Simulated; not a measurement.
## Run report: AlNH$_{3}$Cl, molecular dynamics (part 2 of 2)

The same run, continued: AlNH$_{3}$Cl; UKS revPBE-D4/def2-SVP. It belongs to a series of runs on one base structure; here: dynamics from the start.

Geometry of the input (Å):
```
Al 0.2196  0.5048  0.5770
H  1.2496  -0.6397  -0.7018
N  -0.9151  -0.3324  -0.3915
H  0.2802  -0.7485  -0.8452
Cl 1.0505  1.7225  1.9709
H  -1.8849  -0.5066  -0.6094
```

The program's output, continued
```
md step   107: t =    53.50 fs  T =  3687.7 K  F+E_penalty+E_count = -20648.45343572 eV  E_kin = 1.906682 eV  conserved = -20646.54675383 eV  (32 SCF iters, 5 dispersion substeps)
md step   108: t =    54.00 fs  T =  3513.0 K  F+E_penalty+E_count = -20648.36201498 eV  E_kin = 1.816371 eV  conserved = -20646.54564368 eV  (31 SCF iters, 5 dispersion substeps)
md step   109: t =    54.50 fs  T =  3403.7 K  F+E_penalty+E_count = -20648.30491242 eV  E_kin = 1.759872 eV  conserved = -20646.54504039 eV  (31 SCF iters, 5 dispersion substeps)
md step   110: t =    55.00 fs  T =  3378.7 K  F+E_penalty+E_count = -20648.29174903 eV  E_kin = 1.746942 eV  conserved = -20646.54480716 eV  (31 SCF iters, 5 dispersion substeps)
md step   111: t =    55.50 fs  T =  3445.4 K  F+E_penalty+E_count = -20648.32628775 eV  E_kin = 1.781394 eV  conserved = -20646.54489363 eV  (31 SCF iters, 5 dispersion substeps)
md step   112: t =    56.00 fs  T =  3600.9 K  F+E_penalty+E_count = -20648.40713575 eV  E_kin = 1.861808 eV  conserved = -20646.54532744 eV  (30 SCF iters, 5 dispersion substeps)
md step   113: t =    56.50 fs  T =  3831.7 K  F+E_penalty+E_count = -20648.52732561 eV  E_kin = 1.981129 eV  conserved = -20646.54619702 eV  (30 SCF iters, 5 dispersion substeps)
md step   114: t =    57.00 fs  T =  4110.8 K  F+E_penalty+E_count = -20648.67305450 eV  E_kin = 2.125442 eV  conserved = -20646.54761204 eV  (29 SCF iters, 5 dispersion substeps)
md step   115: t =    57.50 fs  T =  4395.6 K  F+E_penalty+E_count = -20648.82230661 eV  E_kin = 2.272707 eV  conserved = -20646.54959974 eV  (29 SCF iters, 5 dispersion substeps)
md step   116: t =    58.00 fs  T =  4628.6 K  F+E_penalty+E_count = -20648.94502526 eV  E_kin = 2.393153 eV  conserved = -20646.55187179 eV  (28 SCF iters, 5 dispersion substeps)
md step   117: t =    58.50 fs  T =  4747.7 K  F+E_penalty+E_count = -20649.00824544 eV  E_kin = 2.454763 eV  conserved = -20646.55348225 eV  (28 SCF iters, 5 dispersion substeps)
md step   118: t =    59.00 fs  T =  4714.7 K  F+E_penalty+E_count = -20648.99054423 eV  E_kin = 2.437702 eV  conserved = -20646.55284220 eV  (28 SCF iters, 5 dispersion substeps)
md step   119: t =    59.50 fs  T =  4554.7 K  F+E_penalty+E_count = -20648.90403918 eV  E_kin = 2.354957 eV  conserved = -20646.54908229 eV  (28 SCF iters, 5 dispersion substeps)
md step   120: t =    60.00 fs  T =  4369.6 K  F+E_penalty+E_count = -20648.80368334 eV  E_kin = 2.259274 eV  conserved = -20646.54440948 eV  (28 SCF iters, 5 dispersion substeps)
md step   121: t =    60.50 fs  T =  4277.2 K  F+E_penalty+E_count = -20648.75466865 eV  E_kin = 2.211496 eV  conserved = -20646.54317229 eV  (28 SCF iters, 5 dispersion substeps)
md step   122: t =    61.00 fs  T =  4309.7 K  F+E_penalty+E_count = -20648.77461342 eV  E_kin = 2.228292 eV  conserved = -20646.54632134 eV  (29 SCF iters, 5 dispersion substeps)
md step   123: t =    61.50 fs  T =  4391.5 K  F+E_penalty+E_count = -20648.82076826 eV  E_kin = 2.270571 eV  conserved = -20646.55019723 eV  (28 SCF iters, 5 dispersion substeps)
md step   124: t =    62.00 fs  T =  4421.1 K  F+E_penalty+E_count = -20648.83762497 eV  E_kin = 2.285871 eV  conserved = -20646.55175377 eV  (28 SCF iters, 5 dispersion substeps)
md step   125: t =    62.50 fs  T =  4350.2 K  F+E_penalty+E_count = -20648.80022650 eV  E_kin = 2.249221 eV  conserved = -20646.55100588 eV  (29 SCF iters, 5 dispersion substeps)
md step   126: t =    63.00 fs  T =  4193.3 K  F+E_penalty+E_count = -20648.71734193 eV  E_kin = 2.168080 eV  conserved = -20646.54926226 eV  (28 SCF iters, 5 dispersion substeps)
md step   127: t =    63.50 fs  T =  3997.2 K  F+E_penalty+E_count = -20648.61421360 eV  E_kin = 2.066701 eV  conserved = -20646.54751285 eV  (29 SCF iters, 5 dispersion substeps)
md step   128: t =    64.00 fs  T =  3813.2 K  F+E_penalty+E_count = -20648.51772056 eV  E_kin = 1.971557 eV  conserved = -20646.54616309 eV  (29 SCF iters, 5 dispersion substeps)
md step   129: t =    64.50 fs  T =  3682.9 K  F+E_penalty+E_count = -20648.44947191 eV  E_kin = 1.904190 eV  conserved = -20646.54528232 eV  (29 SCF iters, 5 dispersion substeps)
md step   130: t =    65.00 fs  T =  3634.6 K  F+E_penalty+E_count = -20648.42405091 eV  E_kin = 1.879222 eV  conserved = -20646.54482846 eV  (29 SCF iters, 5 dispersion substeps)
md step   131: t =    65.50 fs  T =  3683.4 K  F+E_penalty+E_count = -20648.44924264 eV  E_kin = 1.904478 eV  conserved = -20646.54476433 eV  (29 SCF iters, 5 dispersion substeps)
md step   132: t =    66.00 fs  T =  3832.0 K  F+E_penalty+E_count = -20648.52642041 eV  E_kin = 1.981308 eV  conserved = -20646.54511198 eV  (29 SCF iters, 5 dispersion substeps)
md step   133: t =    66.50 fs  T =  4069.7 K  F+E_penalty+E_count = -20648.65015484 eV  E_kin = 2.104175 eV  conserved = -20646.54597992 eV  (29 SCF iters, 5 dispersion substeps)
md step   134: t =    67.00 fs  T =  4369.3 K  F+E_penalty+E_count = -20648.80664826 eV  E_kin = 2.259087 eV  conserved = -20646.54756153 eV  (29 SCF iters, 5 dispersion substeps)
md step   135: t =    67.50 fs  T =  4682.8 K  F+E_penalty+E_count = -20648.97122290 eV  E_kin = 2.421172 eV  conserved = -20646.55005082 eV  (29 SCF iters, 5 dispersion substeps)
md step   136: t =    68.00 fs  T =  4938.0 K  F+E_penalty+E_count = -20649.10648193 eV  E_kin = 2.553144 eV  conserved = -20646.55333810 eV  (29 SCF iters, 5 dispersion substeps)
md step   137: t =    68.50 fs  T =  5047.5 K  F+E_penalty+E_count = -20649.16608418 eV  E_kin = 2.609762 eV  conserved = -20646.55632232 eV  (29 SCF iters, 5 dispersion substeps)
md step   138: t =    69.00 fs  T =  4946.5 K  F+E_penalty+E_count = -20649.11383388 eV  E_kin = 2.557534 eV  conserved = -20646.55629977 eV  (29 SCF iters, 5 dispersion substeps)
md step   139: t =    69.50 fs  T =  4666.8 K  F+E_penalty+E_count = -20648.96357143 eV  E_kin = 2.412917 eV  conserved = -20646.55065408 eV  (29 SCF iters, 5 dispersion substeps)
md step   140: t =    70.00 fs  T =  4385.1 K  F+E_penalty+E_count = -20648.80967938 eV  E_kin = 2.267251 eV  conserved = -20646.54242876 eV  (28 SCF iters, 5 dispersion substeps)
md step   141: t =    70.50 fs  T =  4319.7 K  F+E_penalty+E_count = -20648.77425321 eV  E_kin = 2.233480 eV  conserved = -20646.54077300 eV  (29 SCF iters, 5 dispersion substeps)
md step   142: t =    71.00 fs  T =  4512.1 K  F+E_penalty+E_count = -20648.88078832 eV  E_kin = 2.332962 eV  conserved = -20646.54782653 eV  (29 SCF iters, 5 dispersion substeps)
md step   143: t =    71.50 fs  T =  4779.5 K  F+E_penalty+E_count = -20649.02619180 eV  E_kin = 2.471212 eV  conserved = -20646.55497976 eV  (29 SCF iters, 5 dispersion substeps)
md step   144: t =    72.00 fs  T =  4913.1 K  F+E_penalty+E_count = -20649.09679450 eV  E_kin = 2.540264 eV  conserved = -20646.55653083 eV  (29 SCF iters, 5 dispersion substeps)
md step   145: t =    72.50 fs  T =  4838.5 K  F+E_penalty+E_count = -20649.05569589 eV  E_kin = 2.501714 eV  conserved = -20646.55398171 eV  (29 SCF iters, 5 dispersion substeps)
md step   146: t =    73.00 fs  T =  4603.6 K  F+E_penalty+E_count = -20648.93066359 eV  E_kin = 2.380228 eV  conserved = -20646.55043550 eV  (29 SCF iters, 5 dispersion substeps)
md step   147: t =    73.50 fs  T =  4299.5 K  F+E_penalty+E_count = -20648.77054009 eV  E_kin = 2.223022 eV  conserved = -20646.54751852 eV  (29 SCF iters, 5 dispersion substeps)
md step   148: t =    74.00 fs  T =  4009.6 K  F+E_penalty+E_count = -20648.61869122 eV  E_kin = 2.073113 eV  conserved = -20646.54557790 eV  (29 SCF iters, 5 dispersion substeps)
md step   149: t =    74.50 fs  T =  3792.5 K  F+E_penalty+E_count = -20648.50533979 eV  E_kin = 1.960874 eV  conserved = -20646.54446566 eV  (29 SCF iters, 5 dispersion substeps)
these checks for a lower state are left out or cut short: starts, cluster_reference, orbital_swaps, neighbouring_geometries, increment
734 factors; their error is unknown
mean field -20648.17283707 eV, -758.8063559282 hartree, gradient 2.3e-5 eV, S^2 0.000000; 0 other end points of the search recorded, 0 dependent functions left out
the calculation of the forces begins
reference -20648.17288010 eV, -758.8063575093 hartree; 20, 20 occupied and 45, 45 virtual orbitals, 734 factors
734 factors; their error is unknown
mean field evaluation 1216: about -20648.1728 eV, gradient 5.4e-4 eV
mean field -20648.17283707 eV, -758.8063559282 hartree, gradient 2.2e-5 eV, S^2 0.000000; 1 other end points of the search recorded, 0 dependent functions left out
the calculation of the forces begins
reference -20648.17288010 eV, -758.8063575093 hartree; 20, 20 occupied and 45, 45 virtual orbitals, 734 factors
md step   150: t =    75.00 fs  T =  3683.3 K  F+E_penalty+E_count = -20648.44836919 eV  E_kin = 1.904390 eV  conserved = -20646.54397957 eV  (30 SCF iters, 5 dispersion substeps)
```

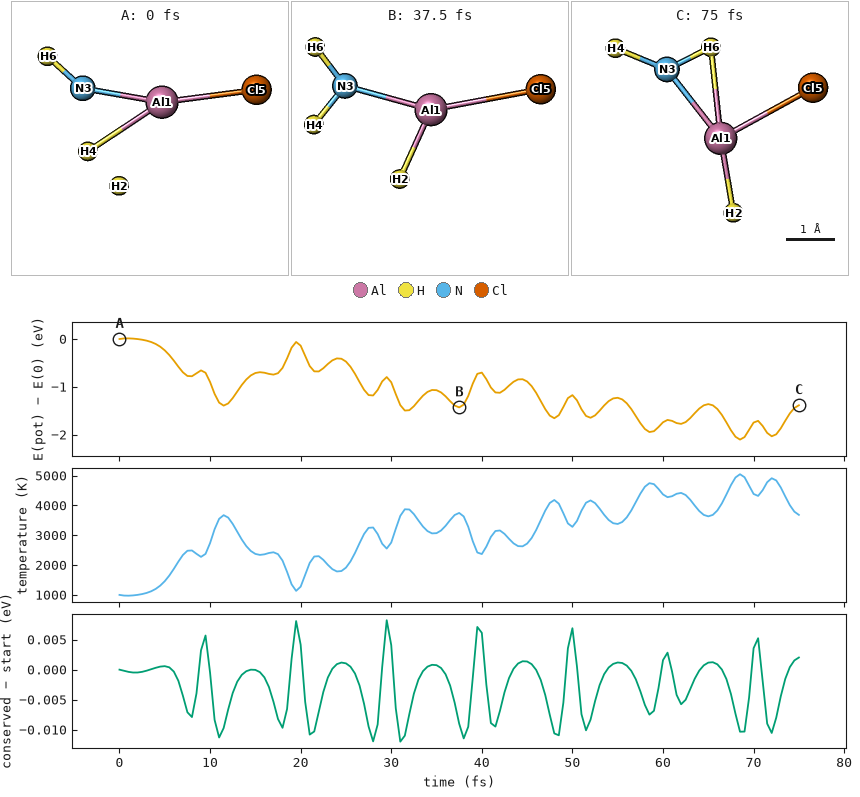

Fig. 1: Frames of the molecular dynamics (ball-and-stick, seen on its broad side) above the curves, on which the letters mark them. The trajectory kept here has 151 frames over 75 fs. The temperature starts at 1000 K, ranges from 974 to 5048 K and averages 3846 K over the second half. The potential energy ends 1.385 eV below its first value. The conserved quantity stays within 0.02 eV. After an unweighted best fit of the last frame on the first, the root-mean-square displacement is 1.25 Å.

```
Total energy: -20648.44841222 eV, -758.8164831280 hartree
Atom 0 at     0.715070     0.207217     0.295469 Å, force    -0.736744     0.203705     0.444038 eV/Å
Atom 1 at     2.213872    -0.182578    -0.108888 Å, force    -0.374046    -0.250916    -0.243738 eV/Å
Atom 2 at    -1.120060     0.090745     0.052745 Å, force     0.082855    -1.734490    -1.312492 eV/Å
Atom 3 at    -2.059344    -0.467738    -0.404337 Å, force     3.493844     2.613510     2.010499 eV/Å
Atom 4 at     0.769991     1.720093     1.943365 Å, force     0.024668    -0.549928    -0.716005 eV/Å
Atom 5 at    -1.058862     0.925712     0.687903 Å, force    -2.490578    -0.281881    -0.182303 eV/Å
Dipole moment:    -0.252128    -0.368750    -0.392494 e Å
```

Trajectory as extended XYZ (Å, eV, eV/Å), 15 of the 151 frames kept, from step=0 to step=150
```
6
Properties=species:S:1:pos:R:3:forces:R:3 step=0 time_fs=0.0 energy=-20647.06304 temperature=1000.0
Al    0.2196    0.5048    0.5770    0.4598  -1.2870  -1.4483
H     1.2496   -0.6397   -0.7018    1.1161   0.6655   0.7728
N    -0.9151   -0.3324   -0.3915    0.3671  -0.3185  -0.3601
H     0.2802   -0.7485   -0.8452   -1.7893   0.1142   0.1038
Cl    1.0505    1.7225    1.9709    0.5401   0.9202   1.0521
H    -1.8849   -0.5066   -0.6094   -0.6938  -0.0945  -0.1202
6
Properties=species:S:1:pos:R:3:forces:R:3 step=11 time_fs=5.5 energy=-20647.39807 temperature=1648.7
Al    0.1549    0.5104    0.5974    2.6715  -0.4759  -0.7155
H     1.4039   -0.4404   -0.6299    0.0538   0.5946   1.0304
N    -0.8658   -0.3603   -0.4233   -0.9969  -1.1364  -1.2284
H     0.1734   -0.8173   -0.8416   -2.2634   0.6688   0.2111
Cl    1.0783    1.7239    1.9678    0.0637   0.7598   0.8729
H    -1.8642   -0.4512   -0.6773    0.4712  -0.4109  -0.1704
6
Properties=species:S:1:pos:R:3:forces:R:3 step=21 time_fs=10.5 energy=-20648.21030 temperature=3202.7
Al    0.1198    0.5104    0.6083    4.0184  -0.4624  -0.9399
H     1.5682   -0.1107   -0.3168   -0.7503   0.4582   0.8999
N    -0.8540   -0.3934   -0.4615   -4.2838   1.7021   1.6115
H    -0.1902   -0.8880   -0.9334    2.4726  -2.1601  -2.2614
Cl    1.1041    1.7308    1.9713   -0.5938   0.7687   0.9473
H    -1.7958   -0.4910   -0.7876   -0.8631  -0.3065  -0.2573
6
Properties=species:S:1:pos:R:3:forces:R:3 step=32 time_fs=16.0 energy=-20647.76783 temperature=2360.6
Al    0.1194    0.5057    0.6112    1.4914  -0.6174  -1.0048
H     1.5985    0.3337    0.2146    0.6317  -1.2243  -1.3432
N    -0.9020   -0.4265   -0.5039    0.1005  -2.6507  -3.0766
H    -0.3324   -1.1408   -1.2379   -1.0448   2.5265   2.7322
Cl    1.1277    1.7449    1.9833   -1.1992   1.3830   1.7668
H    -1.8367   -0.5935   -0.9237    0.0205   0.5829   0.9255
6
Properties=species:S:1:pos:R:3:forces:R:3 step=43 time_fs=21.5 energy=-20647.73914 temperature=2287.8
Al    0.1381    0.4934    0.6017    1.1970  -1.2169  -1.7301
H     1.7367    0.4642    0.4173   -0.1080  -1.6159  -1.7503
N    -0.9638   -0.4813   -0.5736   -0.3300   1.0488   1.0503
H    -0.4746   -1.1069   -1.2186    0.5236   0.0260   0.0958
Cl    1.1416    1.7701    2.0095   -1.6138   1.4585   1.8111
H    -1.9617   -0.5533   -0.8428    0.3312   0.2995   0.5233
6
Properties=species:S:1:pos:R:3:forces:R:3 step=54 time_fs=27.0 energy=-20648.12505 temperature=3043.0
Al    0.1698    0.4684    0.5743    2.0007  -1.2763  -1.7745
H     1.8478    0.1654    0.1544   -1.4338  -0.4855  -0.3966
N    -1.0319   -0.5076   -0.6133    2.7025   0.9724   1.3549
H    -0.4308   -1.1478   -1.2577   -1.7951   1.2544   1.1991
Cl    1.1425    1.8062    2.0491   -1.5785   0.0610   0.1218
H    -2.0516   -0.4476   -0.6501    0.1042  -0.5259  -0.5047
6
Properties=species:S:1:pos:R:3:forces:R:3 step=64 time_fs=32.0 energy=-20648.55139 temperature=3864.3
Al    0.2165    0.4337    0.5327    1.4069  -1.3947  -1.7180
H     1.6290   -0.2397   -0.2009   -0.8511   0.4724   0.5635
N    -1.0695   -0.4958   -0.6082    2.4777   1.1977   1.4963
H    -0.5422   -1.1543   -1.2715   -1.3073   1.0480   1.0994
Cl    1.1320    1.8400    2.0868   -1.4200  -0.8562  -0.9537
H    -2.0823   -0.4580   -0.5629   -0.3062  -0.4673  -0.4875
6
Properties=species:S:1:pos:R:3:forces:R:3 step=75 time_fs=37.5 energy=-20648.49334 temperature=3748.9
Al    0.2815    0.3820    0.4703    0.0128  -0.6949  -0.7652
H     1.1979   -0.5721   -0.4553    1.0979   0.5449   0.5972
N    -1.0903   -0.4425   -0.5554   -0.5002   0.3500   0.7096
H    -0.7275   -1.1400   -1.2542    0.1821   0.7738   0.8243
Cl    1.1095    1.8705    2.1207   -1.2180  -1.4570  -1.6403
H    -2.1224   -0.5686   -0.5833    0.4253   0.4832   0.2743
6
Properties=species:S:1:pos:R:3:forces:R:3 step=86 time_fs=43.0 energy=-20648.03724 temperature=2881.5
Al    0.3478    0.3228    0.3997   -0.2157   0.2152   0.3560
H     1.0466   -0.7544   -0.5417    1.6710   0.3581   0.4276
N    -1.1192   -0.3628   -0.4700   -0.2723  -2.2441  -1.8949
H    -0.7879   -1.1475   -1.2463   -0.3067   2.4992   2.4460
Cl    1.0769    1.8892    2.1415   -0.9928  -1.7377  -1.9564
H    -2.1351   -0.5616   -0.5308    0.1166   0.9093   0.6217
6
Properties=species:S:1:pos:R:3:forces:R:3 step=96 time_fs=48.0 energy=-20648.71935 temperature=4182.9
Al    0.4059    0.2704    0.3381   -0.0096   0.6523   1.0859
H     1.2942   -0.8187   -0.5070    0.4855   0.6958   0.5300
N    -1.1562   -0.2976   -0.3939    0.6832   0.7009   0.8431
H    -0.7471   -0.9605   -1.0538   -0.4306  -0.4196  -0.3868
Cl    1.0401    1.8939    2.1465   -0.7789  -1.8336  -2.0845
H    -2.1734   -0.3514   -0.3412    0.0504   0.2043   0.0123
6
Properties=species:S:1:pos:R:3:forces:R:3 step=107 time_fs=53.5 energy=-20648.45344 temperature=3687.7
Al    0.4703    0.2200    0.2822    0.2774   1.3735   1.9908
H     1.6945   -0.7072   -0.3323   -0.5699   0.5559   0.2310
N    -1.1903   -0.2065   -0.2875    3.1684  -1.6305  -1.5327
H    -0.7356   -0.9656   -1.0482   -2.8066   1.9453   1.9314
Cl    0.9935    1.8847    2.1356   -0.6026  -1.7784  -2.0509
H    -2.1979   -0.0549   -0.1237    0.5332  -0.4658  -0.5696
6
Properties=species:S:1:pos:R:3:forces:R:3 step=118 time_fs=59.0 energy=-20648.99054 temperature=4714.7
Al    0.5374    0.1849    0.2478   -0.0387   2.1805   2.6438
H     1.9598   -0.4487   -0.0970   -0.3942  -0.1568  -0.3399
N    -1.1797   -0.1217   -0.1859    1.6447   0.1675   0.2797
H    -1.1882   -0.8210   -0.8968   -0.2643  -1.1168  -1.1405
Cl    0.9419    1.8610    2.1080   -0.5189  -1.6662  -1.9441
H    -2.1369    0.1421   -0.0281   -0.4287   0.5918   0.5010
6
Properties=species:S:1:pos:R:3:forces:R:3 step=129 time_fs=64.5 energy=-20648.44947 temperature=3682.9
Al    0.6039    0.1723    0.2410   -0.3058   2.2328   2.5125
H     2.1133   -0.2255    0.0490   -0.1287  -0.5269  -0.5924
N    -1.1410   -0.0486   -0.0950   -4.3823  -1.8869  -2.4985
H    -1.7962   -0.7436   -0.8053    3.1140   1.7781   2.0049
Cl    0.8860    1.8235    2.0643   -0.4562  -1.4944  -1.7544
H    -2.0348    0.4802    0.1883    2.1590  -0.1026   0.3279
6
Properties=species:S:1:pos:R:3:forces:R:3 step=139 time_fs=69.5 energy=-20648.96357 temperature=4666.8
Al    0.6609    0.1813    0.2581   -0.9546   1.6473   1.9046
H     2.2085   -0.1455    0.0398   -0.3827  -0.4702  -0.5253
N    -1.1533   -0.0004   -0.0386    5.0140   4.2008   3.6308
H    -1.7886   -0.4927   -0.4991   -3.6477  -3.0822  -2.9454
Cl    0.8319    1.7788    2.0121   -0.3358  -1.2560  -1.4966
H    -1.5920    0.8087    0.4858    0.3068  -1.0396  -0.5680
6
Properties=species:S:1:pos:R:3:forces:R:3 step=150 time_fs=75.0 energy=-20648.44837 temperature=3683.3
Al    0.7151    0.2072    0.2955   -0.7367   0.2037   0.4440
H     2.2139   -0.1826   -0.1089   -0.3740  -0.2509  -0.2437
N    -1.1201    0.0907    0.0527    0.0829  -1.7345  -1.3125
H    -2.0593   -0.4677   -0.4043    3.4938   2.6135   2.0105
Cl    0.7700    1.7201    1.9434    0.0247  -0.5499  -0.7160
H    -1.0589    0.9257    0.6879   -2.4906  -0.2819  -0.1823
```

Key numbers

- outcome: finished
- mean temperature over the second half: 3846 K
- trajectory: 150 steps, 75 fs
- ensemble: nve
- temperature in the input: 1000.0 K
- time step: 0.5 fs
- potential energy (last step): −20648.4484 eV
- mean-field energy (last step): −20648.1729 eV
- largest force (length of the vector) (last step): 4.804 eV/Å
- wall time: 3.7 min
- peak memory: 0.14 GiB

So short a trajectory is not equilibrated.

Hardware used: one thread of Intel Xeon Platinum 8488C (Sapphire Rapids). The host was shared with other jobs. The program was a development build.
